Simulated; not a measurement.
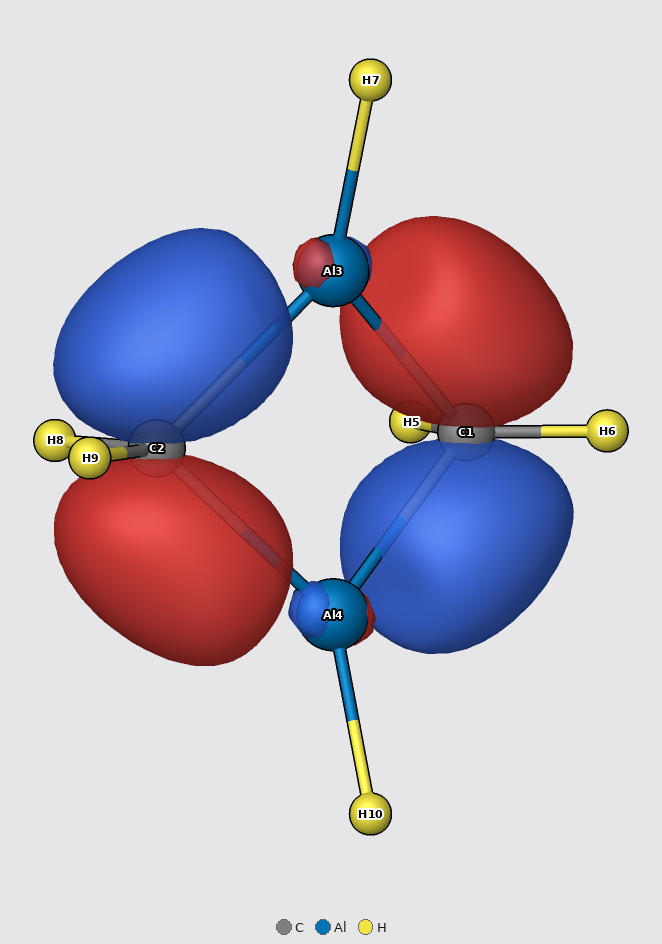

Figure 1: C₂H₆Al₂. The HOMO at ±0.15 Å⁻³ᐟ² (red and blue are the two phases), seen at a tilt.

Geometry: B3LYP/6-31G*.

Computed with isolated molecule in a Gaussian basis; Kohn-Sham density functional theory, functional PBE0.

```yaml
atoms:
  - { symbol: C, position_ang: [-1.1912, -1.5783, -0.2466] }
  - { symbol: C, position_ang: [-2.0162, -0.4681, 2.2805] }
  - { symbol: Al, position_ang: [-0.8633, -1.9634, 1.6717] }
  - { symbol: Al, position_ang: [-2.7320, -0.5283, 0.4313] }
  - { symbol: H, position_ang: [-0.4209, -0.8469, -0.5610] }
  - { symbol: H, position_ang: [-1.2468, -2.3328, -1.0357] }
  - { symbol: H, position_ang: [-0.1413, -3.1627, 2.4343] }
  - { symbol: H, position_ang: [-1.3688, 0.4287, 2.3427] }
  - { symbol: H, position_ang: [-2.6257, -0.4773, 3.1881] }
  - { symbol: H, position_ang: [-4.1271, -0.1019, -0.2115] }
```

What is the character of this orbital?

It lies mainly on C1 (about 30 %), C2 (about 30 %), Al3 (about 15 %) and Al4 (about 15 %). Its energy is −6.79 eV.

The run behind this (10 atoms in its input) needed 41 s on one thread of AMD EPYC (Zen 3). The command was `dft run input.yaml --threads 1 --pin off --max-ram 2610MiB --events-out events.jsonl --progress --plain --runs-dir runs`. The host was shared with other jobs. The program was a development build.
